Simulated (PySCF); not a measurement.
H6O3Si3 (cyclo-(H2SiO)3)

Input file:

```
{"job": {"kind": "nmr", "xc": "PBE0", "basis": "pcSseg-1"}, "charge": 0, "multiplicity": 1}
Si    -1.127366     1.323563    -0.167188
H     -1.071226     2.306341    -1.280210
H     -2.251905     1.616190     0.757999
O      0.305308     1.354844     0.677024
Si     1.503027     0.223472     0.902740
H      1.668674    -0.035548     2.356100
H      2.767716     0.706916     0.290978
O      1.017865    -1.171893     0.139246
Si    -0.348272    -1.568928    -0.721148
H      0.033885    -1.976670    -2.097406
H     -1.080861    -2.653175    -0.017524
O     -1.301355    -0.207874    -0.789630
```

Launched as:

```sh
OMP_NUM_THREADS=1 python probes_run.py task.json out
```

Geometry: PBE0-D3(BJ)/def2-SVP.

The calculation used PBE0/pcSseg-1, SCF density, gas phase, non-relativistic in PySCF 2.14.0.

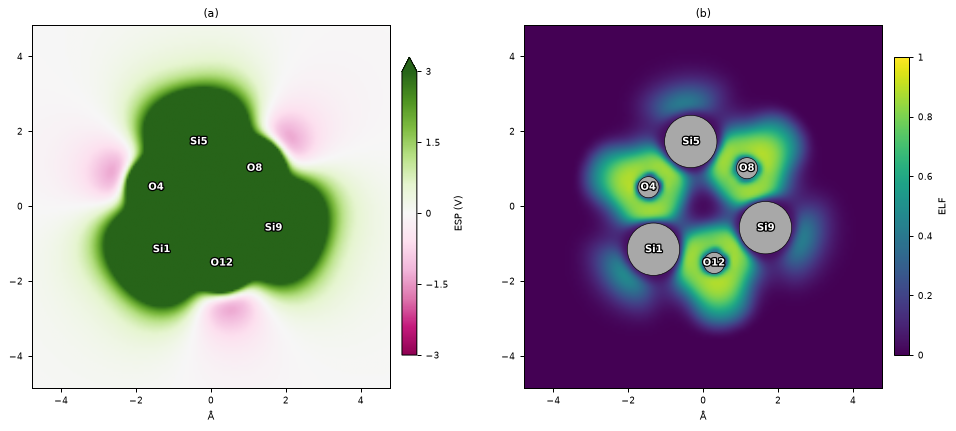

Figure 1. (a) molecular electrostatic potential; (b) ELF on the plane of atoms Si5, O8 and Si9. Grey discs cover the atomic cores in the ELF map.

Question: Describe what can be read from this map.

Answer:
- The section cuts through Si and O sites.
- Si–O (1.66 Å): the ELF peaks at about 0.85 between the atoms; a shared but strongly polarised pair.
- The ELF also peaks beside O12, O4 and O8, away from the bonds: lone-pair regions.
- In this plane, outside the dense part of the molecule, the potential is most negative (−1.3 V) near O4, O8 and O12.

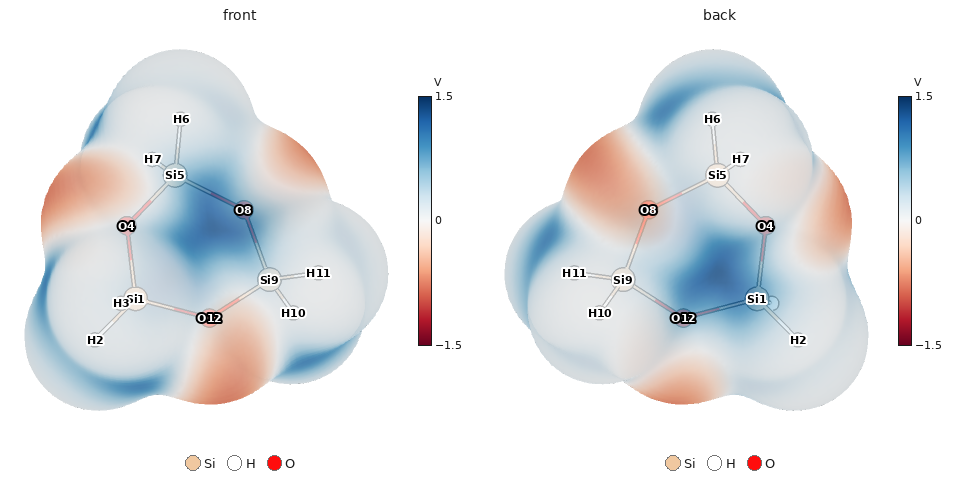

Figure 2. The molecular electrostatic potential painted on the density surface at 0.001 e/bohr³, seen from the front and from behind; red is negative and blue positive.

Question: Which sites attract a positive test charge, and which a negative one?

Answer: A positive charge is drawn to the negative regions and a negative charge to the positive ones. The most negative region (about −0.7 V) lies over O4, O8 and O12, the most positive (about +1.2 V) over Si1, Si5 and Si9.

Question: What dipole moment does the calculation give?

Answer: Its dipole moment is zero.

The PBE0/pcSseg-1 NMR shielding run behind this (12 atoms in its input) took 63 s (wall time) on one thread of Intel Xeon at 2.5 GHz, with a peak memory of 0.89 GiB. The host was shared with other jobs.
